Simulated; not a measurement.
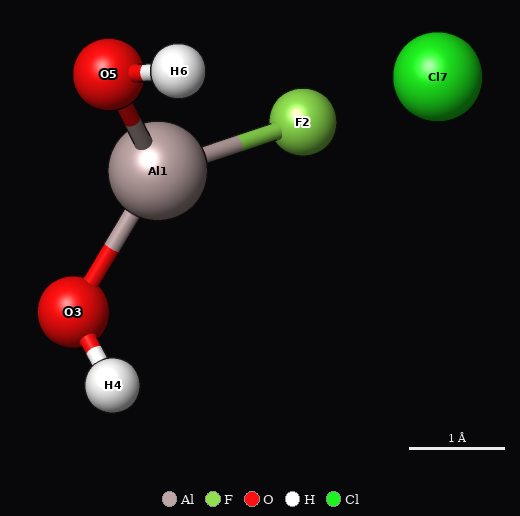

**Figure 1.** The input geometry (ball-and-stick view, seen at a tilt; atoms are numbered from 1 in the order of the input). Sticks mark near contacts.

# AlH2ClO2F: geometry relaxation

System: AlH2ClO2F, multiplicity 2.
Method: UKS revPBE/def2-SVP.

The input holds or restrains some coordinates. It belongs to a series of runs on one base structure; here: pulled along the bonds that form and break, towards end B. Figures and captions count atoms from 1; the log counts them from 0 in places.

Input
```yaml
crystal:
  periodic: [false, false, false]
  atoms:
    - { symbol: Al, position_ang: [0.0, 0.0, 0.0] }
    - { symbol: F, position_ang: [0.0, 0.0, 1.94] }
    - { symbol: O, position_ang: [1.5415, 0.0, -0.89] }
    - { symbol: H, position_ang: [1.8414, -0.9519, -1.0449] }
    - { symbol: O, position_ang: [-1.5415, 0.0, -0.89] }
    - { symbol: H, position_ang: [-2.0512, -0.8467, -0.6815] }
    - { symbol: Cl, position_ang: [0.0, 0.0, 3.74] }
magnetization:
  spin_polarized: true
  initial_magnetization: 1
basis:
  gaussian: { orbitals: def2-SVP }
hamiltonian:
  xc: revpbe
relax:
  f_tol: 0.15
  max_steps: 25
  restrain:
    - { distance: [1, 6], at: 1.5, k: 30.0 }
    - { distance: [0, 1], at: 2.89, k: 30.0 }
```

Command:
```bash
dft run input.yaml --threads 2 --pin off --max-ram 3072MiB --backend cpu --events-out ev --progress --plain --runs-dir out
```

What the program printed
```
The last accepted step is kept in [file] (removed where the run ends without a failure and the disk answers)
Engine: dft, aarch64-unknown-linux-gnu
Functional definition: revPBE
  parameter kappa = 1.245
  parameter beta = 0.06672455060314922
  exchange = pbe_x(kappa = kappa, mu = beta*pi^2/3)
  correlation = pbe_c(beta = beta)
938 factors; their error is unknown
mean field evaluation 1: about -25933.9663 eV, gradient 5.8e1 eV
mean field evaluation 2: about -25817.5656 eV, gradient 1.5e2 eV
mean field evaluation 4: about -25945.4544 eV, gradient 1.2e1 eV
mean field evaluation 8: about -25946.3498 eV, gradient 5.5e-1 eV
mean field evaluation 16: about -25946.3048 eV, gradient 1.6e-3 eV
mean field -25946.30484233 eV, -953.5091159185 hartree, gradient 9.8e-6 eV, S^2 0.751580; 2 other end points of the search recorded, 0 dependent functions left out
the calculation of the forces begins
reference -25946.30489151 eV, -953.5091177260 hartree; 29, 28 occupied and 59, 60 virtual orbitals, 938 factors
relax step   1: F+E_penalty+E_count = -25946.30484233 eV  Δ(F+E_penalty+E_count) = +0.000e0 eV  max|allowed force component| = 7.609e0 eV/Å  E_restraint = 14.88750000 eV  max|allowed force component, restraints' pulls added| = 2.989e1 eV/Å  Δτ_max = 0.0000 Å  (68 SCF iters, accepted)
  distance F 1 - Cl 6 = 1.8000 Å
  distance Al 0 - F 1 = 1.9400 Å
these checks for a lower state are left out or cut short: starts, cluster_reference, orbital_swaps, neighbouring_geometries, increment
938 factors; their error is unknown
mean field evaluation 32: about -25945.4327 eV, gradient 7.3e-1 eV
mean field -25945.39519464 eV, -953.4756869825 hartree, gradient 1.4e-5 eV, S^2 0.752876; 0 other end points of the search recorded, 0 dependent functions left out
[... from here on the field's lines of each further geometry are left out, up to the last ...]
relax step   2: F+E_penalty+E_count = -25945.39519464 eV  Δ(F+E_penalty+E_count) = +9.096e-1 eV  max|allowed force component| = 5.816e0 eV/Å  E_restraint = 5.86597462 eV  max|allowed force component, restraints' pulls added| = 1.844e1 eV/Å  Δτ_max = 0.1923 Å  (38 SCF iters, accepted)
relax step   3: F+E_penalty+E_count = -25944.46808933 eV  Δ(F+E_penalty+E_count) = +9.271e-1 eV  max|allowed force component| = 5.459e0 eV/Å  E_restraint = 0.75867478 eV  max|allowed force component, restraints' pulls added| = 4.416e0 eV/Å  Δτ_max = 0.1939 Å  (37 SCF iters, accepted)
relax step   4: F+E_penalty+E_count = -25944.56772047 eV  Δ(F+E_penalty+E_count) = -9.963e-2 eV  max|allowed force component| = 4.118e0 eV/Å  E_restraint = 0.24859463 eV  max|allowed force component, restraints' pulls added| = 1.343e0 eV/Å  Δτ_max = 0.1643 Å  (38 SCF iters, accepted)
relax step   5: F+E_penalty+E_count = -25944.70089065 eV  Δ(F+E_penalty+E_count) = -1.332e-1 eV  max|allowed force component| = 3.920e0 eV/Å  E_restraint = 0.25706066 eV  max|allowed force component, restraints' pulls added| = 6.284e-1 eV/Å  Δτ_max = 0.2000 Å  (37 SCF iters, accepted)
relax step   6: F+E_penalty+E_count = -25944.77956873 eV  Δ(F+E_penalty+E_count) = -7.868e-2 eV  max|allowed force component| = 3.860e0 eV/Å  E_restraint = 0.23802456 eV  max|allowed force component, restraints' pulls added| = 2.552e-1 eV/Å  Δτ_max = 0.2000 Å  (35 SCF iters, accepted)
relax step   7: F+E_penalty+E_count = -25944.85150789 eV  Δ(F+E_penalty+E_count) = -7.194e-2 eV  max|allowed force component| = 3.792e0 eV/Å  E_restraint = 0.22860470 eV  max|allowed force component, restraints' pulls added| = 2.743e-1 eV/Å  Δτ_max = 0.1999 Å  (35 SCF iters, accepted)
relax step   8: F+E_penalty+E_count = -25944.82859538 eV  Δ(F+E_penalty+E_count) = +2.291e-2 eV  max|allowed force component| = 3.383e0 eV/Å  E_restraint = 0.27674186 eV  max|allowed force component, restraints' pulls added| = 2.331e0 eV/Å  Δτ_max = 0.1956 Å  (35 SCF iters, rejected (line search))
relax step   9: F+E_penalty+E_count = -25944.86901007 eV  Δ(F+E_penalty+E_count) = -1.750e-2 eV  max|allowed force component| = 3.802e0 eV/Å  E_restraint = 0.21843890 eV  max|allowed force component, restraints' pulls added| = 1.775e-1 eV/Å  Δτ_max = 0.0976 Å  (33 SCF iters, accepted)
relax step  10: F+E_penalty+E_count = -25944.88783248 eV  Δ(F+E_penalty+E_count) = -1.882e-2 eV  max|allowed force component| = 3.727e0 eV/Å  E_restraint = 0.22136767 eV  max|allowed force component, restraints' pulls added| = 6.057e-1 eV/Å  Δτ_max = 0.0990 Å  (33 SCF iters, accepted)
relax step  11: F+E_penalty+E_count = -25944.88941885 eV  Δ(F+E_penalty+E_count) = -1.586e-3 eV  max|allowed force component| = 3.717e0 eV/Å  E_restraint = 0.22130506 eV  max|allowed force component, restraints' pulls added| = 5.684e-1 eV/Å  Δτ_max = 0.0094 Å  (30 SCF iters, accepted)
relax step  12: F+E_penalty+E_count = -25944.99630611 eV  Δ(F+E_penalty+E_count) = -1.069e-1 eV  max|allowed force component| = 2.979e0 eV/Å  E_restraint = 0.33782710 eV  max|allowed force component, restraints' pulls added| = 1.430e0 eV/Å  Δτ_max = 0.1815 Å  (35 SCF iters, rejected (line search))
relax step  13: F+E_penalty+E_count = -25944.90042788 eV  Δ(F+E_penalty+E_count) = -1.101e-2 eV  max|allowed force component| = 3.629e0 eV/Å  E_restraint = 0.21894513 eV  max|allowed force component, restraints' pulls added| = 2.624e-1 eV/Å  Δτ_max = 0.0907 Å  (33 SCF iters, accepted)
the calculation of the forces begins
reference -25944.89899540 eV, -953.4574519969 hartree; 29, 28 occupied and 59, 60 virtual orbitals, 938 factors
relax step  14: F+E_penalty+E_count = -25944.89894152 eV  Δ(F+E_penalty+E_count) = +1.486e-3 eV  max|allowed force component| = 3.630e0 eV/Å  E_restraint = 0.21233999 eV  max|allowed force component, restraints' pulls added| = 1.201e-1 eV/Å  Δτ_max = 0.0847 Å  (33 SCF iters, accepted)
  distance F 1 - Cl 6 = 1.6184 Å
  distance Al 0 - F 1 = 2.8787 Å
938 factors; their error is unknown
mean field evaluation 128: about -25944.8938 eV, gradient 2.4e0 eV
```

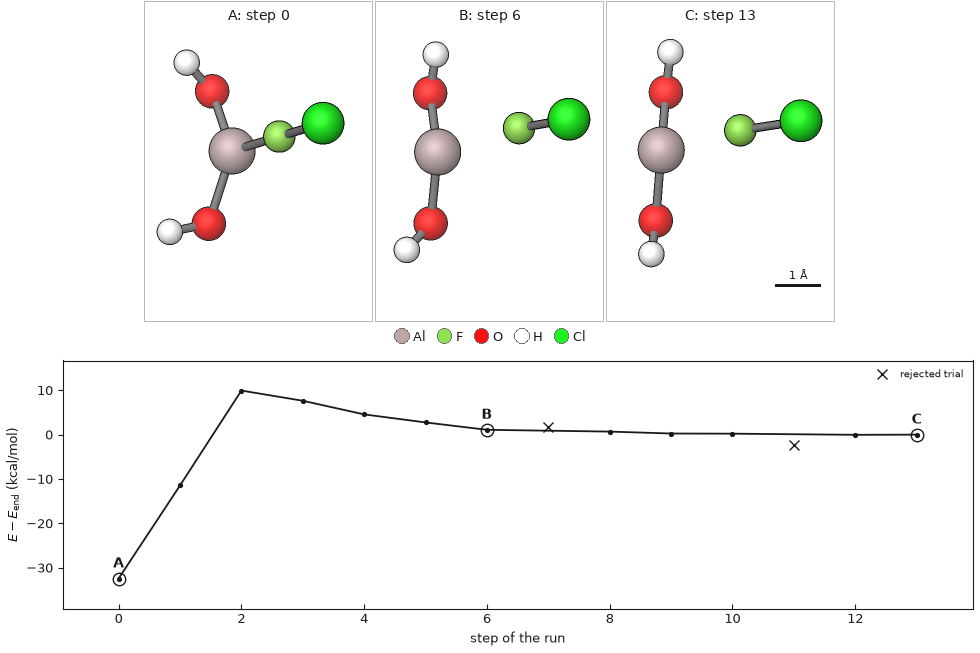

**Figure 2.** Frames of the restrained relaxation (ball-and-stick view, seen at a tilt) above the curves, on which the letters mark them (the first geometry is step 0 here and step 1 in the log).

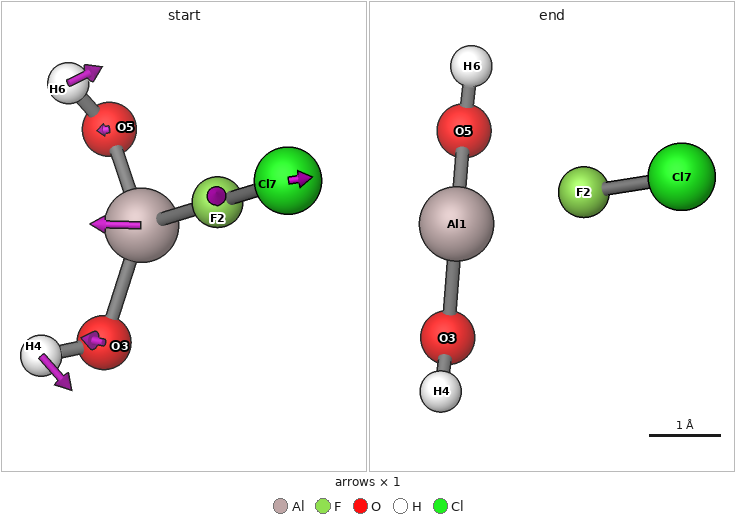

**Figure 3.** Before (left) and after (right) the restrained relaxation, at one scale (ball-and-stick view, seen at a tilt). The pink arrows give the displacements, at true length. The largest move after the best rigid fit is that of Al1, 0.75 Å. By element the largest moves are Al 0.75 Å, H 0.68 Å, F 0.65 Å, O 0.42 Å, Cl 0.37 Å. Among the contacts that change: Al1–F2 1.940 → 2.879 Å, F2–Cl7 1.800 → 1.618 Å, Al1–O3 1.780 → 1.731 Å, O3–H4 1.010 → 0.972 Å. Bonds break: Al1–F2 (1.94 → 2.88 Å). Among the angles that change: Al1–O3–H4 109.5° → 120.3°, O3–Al1–O5 120.0° → 117.9°. After 13 geometry steps the energy has risen by 32.4 kcal/mol. Largest force component: 7.6 eV/Å at the start, 3.6 eV/Å at the end. The line search rejected the trial steps at points 7, 11 (counted from 0) and went back. (Atoms are counted from 1 in the order of the input.)

```
mean field -25944.89894152 eV, -953.4574500167 hartree, gradient 1.1e-5 eV, S^2 0.752681; 2 other end points of the search recorded, 0 dependent functions left out
the calculation of the forces begins
reference -25944.89899540 eV, -953.4574519969 hartree; 29, 28 occupied and 59, 60 virtual orbitals, 938 factors
Total energy: -25944.89899540 eV, -953.4574519969 hartree
Atom 0 at    -0.002886    -0.628455    -0.403018 Å, force     0.002439    -0.013006     0.291418 eV/Å
Atom 1 at     0.005168    -0.384313     2.465341 Å, force     0.138924    -1.558100    -3.630327 eV/Å
Atom 2 at     1.423995    -0.169074    -1.267728 Å, force     0.006957     0.001487     0.000947 eV/Å
Atom 3 at     2.297935    -0.470291    -0.967973 Å, force    -0.015799     0.012929     0.002081 eV/Å
Atom 4 at    -1.529941    -0.112926    -1.031283 Å, force    -0.006170     0.013529    -0.005055 eV/Å
Atom 5 at    -2.350689    -0.325121    -0.556470 Å, force     0.006493     0.004160    -0.005270 eV/Å
Atom 6 at    -0.053381     0.291581     3.934730 Å, force    -0.132845     1.539000     3.346206 eV/Å
Dipole moment:     0.026455    -0.248927     0.255910 e Å
```

Trajectory as extended XYZ (Å, eV, eV/Å), 14 frames, from step=1 to step=14
```
7
Properties=species:S:1:pos:R:3:forces:R:3 step=1 energy=-25946.30484
Al    0.0000    0.0000    0.0000    0.0581   0.0055   0.3858
F     0.0000    0.0000    1.9400   -0.0058   0.0041  -7.6087
O     1.5415    0.0000   -0.8900   -0.5880  -1.3966   0.5987
H     1.8414   -0.9519   -1.0449   -0.2707   1.4239   0.1579
O    -1.5415    0.0000   -0.8900    0.3269  -1.3721   1.0471
H    -2.0512   -0.8467   -0.6815    0.4795   1.3322  -0.2815
Cl    0.0000    0.0000    3.7400   -0.0001   0.0031   5.7006
7
Properties=species:S:1:pos:R:3:forces:R:3 step=2 energy=-25945.39520
Al   -0.0011    0.0022   -0.1923   -0.0207   0.1136   1.3091
F    -0.0004    0.0004    2.1142   -0.0090  -0.0038  -5.8160
O     1.5718   -0.0079   -0.9265   -0.1704  -0.5420   0.0252
H     1.8525   -0.9459   -1.0501    0.1537   0.4898  -0.0527
O    -1.5744   -0.0107   -0.9296    0.0423  -0.6683   0.1854
H    -2.0582   -0.8369   -0.6813    0.0024   0.6093  -0.1441
Cl    0.0000    0.0001    3.8392    0.0018   0.0014   4.4931
7
Properties=species:S:1:pos:R:3:forces:R:3 step=3 energy=-25944.46809
Al   -0.0034    0.0092   -0.3860   -0.0911   0.2270   1.5522
F    -0.0004   -0.0009    2.3051   -0.0075  -0.0063  -5.4591
O     1.5970   -0.0143   -0.9561    0.5698   0.0365  -0.5173
H     1.8673   -0.9438   -1.0559    0.4308  -0.1740  -0.1489
O    -1.6033   -0.0195   -0.9615   -0.5996  -0.1397  -0.6018
H    -2.0670   -0.8301   -0.6819   -0.3051   0.0519   0.0214
Cl    0.0000    0.0006    3.9099    0.0027   0.0047   5.1535
7
Properties=species:S:1:pos:R:3:forces:R:3 step=4 energy=-25944.56772
Al   -0.0093    0.0554   -0.4826   -0.0362   0.1682   1.0415
F    -0.0050   -0.0436    2.3958   -0.0292  -0.0729  -4.1177
O     1.6219   -0.0110   -1.0398    0.1504  -0.5234  -0.2859
H     1.9498   -0.9406   -1.0291    0.1016   0.4166  -0.0957
O    -1.6119   -0.0886   -1.1103   -0.9841  -1.3431   0.5274
H    -2.1561   -0.7691   -0.5839    0.7816   1.2704  -0.8690
Cl    0.0008   -0.0011    4.0236    0.0160   0.0842   3.7993
7
Properties=species:S:1:pos:R:3:forces:R:3 step=5 energy=-25944.70089
Al    0.0343   -0.0735   -0.4004    0.0437   0.0094   0.6165
F    -0.1121    0.0387    2.4764   -0.1276   0.0833  -3.9197
O     1.6166   -0.0169   -1.1198   -0.0876  -0.4242  -0.1337
H     2.0158   -0.9118   -1.2157   -0.0106   0.4303  -0.0148
O    -1.5590   -0.1150   -1.0938   -0.3482  -0.6192   0.2517
H    -2.1703   -0.7049   -0.5776    0.3725   0.6284  -0.4125
Cl   -0.0351   -0.0153    4.1044    0.1578  -0.1080   3.6125
7
Properties=species:S:1:pos:R:3:forces:R:3 step=6 energy=-25944.77957
Al    0.0298   -0.2659   -0.3460    0.0960   0.0284   0.2426
F    -0.0895   -0.0088    2.5204   -0.0741  -0.1702  -3.8597
O     1.5515   -0.0028   -1.1512   -0.1296  -0.2552   0.0007
H     2.0725   -0.8252   -1.2494    0.0768   0.2369   0.0024
O    -1.5114   -0.1699   -1.1477   -0.0903  -0.1831   0.2473
H    -2.2192   -0.5669   -0.5969    0.0282   0.2103  -0.2150
Cl   -0.0436    0.0410    4.1445    0.0930   0.1328   3.5816
7
Properties=species:S:1:pos:R:3:forces:R:3 step=7 energy=-25944.85151
Al    0.0270   -0.4512   -0.3589   -0.0418   0.0146   0.1833
F    -0.0747   -0.1527    2.5050   -0.0347  -0.7021  -3.7916
O     1.4810   -0.0330   -1.2085    0.0881  -0.2743  -0.0135
H     2.2007   -0.6937   -1.1704   -0.0433   0.2559   0.0214
O    -1.5125   -0.1883   -1.1204    0.0565  -0.0065   0.1555
H    -2.2846   -0.4206   -0.5742   -0.0780   0.0471  -0.0682
Cl   -0.0467    0.1410    4.1011    0.0532   0.6653   3.5130
7
Properties=species:S:1:pos:R:3:forces:R:3 step=8 energy=-25944.82859 accepted=F
Al    0.0237   -0.5682   -0.3802   -0.2276   0.1408   0.0630
F    -0.0543   -0.2450    2.4847    0.0353  -0.9207  -3.3831
O     1.4234   -0.0928   -1.2979    2.3112  -1.3711   0.6572
H     2.3169   -0.5788   -1.0629   -2.3310   1.3280  -0.5806
O    -1.5266   -0.1861   -1.0833   -0.0992  -0.1086   0.4064
H    -2.3357   -0.3243   -0.5463    0.3254   0.0551  -0.2336
Cl   -0.0572    0.1966    4.0596   -0.0141   0.8764   3.0707
7
Properties=species:S:1:pos:R:3:forces:R:3 step=9 energy=-25944.86901
Al    0.0107   -0.5143   -0.3765   -0.0453   0.0100   0.2035
F    -0.0399   -0.1889    2.4866    0.0078  -0.8532  -3.8018
O     1.4606   -0.0632   -1.2137    0.0453  -0.1775  -0.0164
H     2.2411   -0.6372   -1.1019   -0.0397   0.1736   0.0221
O    -1.5275   -0.1612   -1.1007    0.0963   0.0020   0.0867
H    -2.3184   -0.4002   -0.5879   -0.0670   0.0325  -0.0222
Cl   -0.0365    0.1664    4.0676    0.0027   0.8125   3.5282
7
Properties=species:S:1:pos:R:3:forces:R:3 step=10 energy=-25944.88783
Al    0.0047   -0.5666   -0.3864   -0.0811   0.0407   0.1925
F    -0.0255   -0.2263    2.4762    0.0354  -0.9775  -3.7271
O     1.4354   -0.1102   -1.2524    0.5974  -0.4020   0.1434
H     2.2832   -0.5709   -1.0416   -0.6057   0.4006  -0.1238
O    -1.5311   -0.1443   -1.0775    0.0398  -0.0354   0.1060
H    -2.3417   -0.3700   -0.5879    0.0389   0.0389  -0.0426
Cl   -0.0348    0.1898    4.0431   -0.0246   0.9348   3.4515
7
Properties=species:S:1:pos:R:3:forces:R:3 step=11 energy=-25944.88942
Al    0.0057   -0.5735   -0.3888   -0.0813   0.0448   0.1939
F    -0.0234   -0.2322    2.4735    0.0526  -0.9998  -3.7171
O     1.4357   -0.1106   -1.2527    0.5587  -0.3788   0.1359
H     2.2843   -0.5675   -1.0415   -0.5684   0.3759  -0.1163
O    -1.5307   -0.1418   -1.0727    0.0425  -0.0362   0.1051
H    -2.3406   -0.3672   -0.5818    0.0380   0.0375  -0.0427
Cl   -0.0408    0.1943    4.0376   -0.0421   0.9567   3.4412
7
Properties=species:S:1:pos:R:3:forces:R:3 step=12 energy=-25944.99631 accepted=F
Al    0.0091   -0.6145   -0.4057   -0.0947   0.0816   0.2529
F     0.0051   -0.4114    2.4710    0.1618  -1.2886  -2.9787
O     1.4306   -0.1367   -1.2750    0.2204  -0.1752   0.1312
H     2.2954   -0.5020   -0.9998   -0.2477   0.1491  -0.0850
O    -1.5316   -0.1282   -1.0415    0.1252  -0.0414   0.0942
H    -2.3345   -0.3173   -0.5269   -0.0096   0.0079  -0.0209
Cl   -0.0839    0.3116    3.9515   -0.1554   1.2667   2.6062
7
Properties=species:S:1:pos:R:3:forces:R:3 step=13 energy=-25944.90043
Al    0.0109   -0.6315   -0.4117   -0.0596   0.0534   0.2401
F    -0.0079   -0.3020    2.4503    0.1745  -1.2578  -3.6286
O     1.4346   -0.1292   -1.2626    0.2482  -0.1667   0.0804
H     2.2963   -0.5232   -1.0188   -0.2624   0.1622  -0.0675
O    -1.5268   -0.1139   -1.0241    0.0438  -0.0270   0.0525
H    -2.3348   -0.3431   -0.5336    0.0197   0.0200  -0.0265
Cl   -0.0821    0.2443    3.9741   -0.1641   1.2159   3.3497
7
Properties=species:S:1:pos:R:3:forces:R:3 step=14 energy=-25944.89894
Al   -0.0029   -0.6285   -0.4030    0.0024  -0.0130   0.2914
F     0.0052   -0.3843    2.4653    0.1389  -1.5581  -3.6303
O     1.4240   -0.1691   -1.2677    0.0070   0.0015   0.0009
H     2.2979   -0.4703   -0.9680   -0.0158   0.0129   0.0021
O    -1.5299   -0.1129   -1.0313   -0.0062   0.0135  -0.0051
H    -2.3507   -0.3251   -0.5565    0.0065   0.0042  -0.0053
Cl   -0.0534    0.2916    3.9347   -0.1328   1.5390   3.3462
```

Results in brief

- outcome: converged under the restraints of the input
- total energy: −25944.8990 eV
- mean-field energy: −25944.8990 eV
- ⟨S²⟩: 0.753
- largest force (length of the vector) at the end, held atoms and coordinates included: 3.953 eV/Å
- hardware: 2 threads of Arm Neoverse V2, 24 GiB of memory available, shared host
- wall time: 31 s (CPU time 60 s)
- peak memory: 0.17 GiB
